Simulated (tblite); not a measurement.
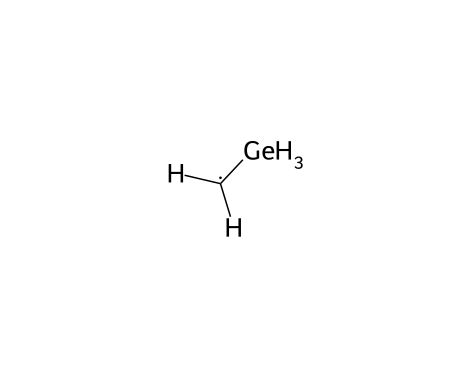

Simulated data, not a measurement (program: tblite).

2D structure. The species is neutral and a spin doublet.

Q: Give its SMILES.

A: [CH2][GeH3]

Q: What is the molecular formula?

A: CH5Ge.

Q: An optimisation with GFN2-xTB gave a structure of which point group?

A: Cs.

Timing: the GFN2-xTB harmonic vibrations run behind this (7 atoms in its input) needed 0.06 s (wall time) on one thread of Arm Neoverse V2, with a peak memory of 0.18 GiB. The host was shared with other jobs.
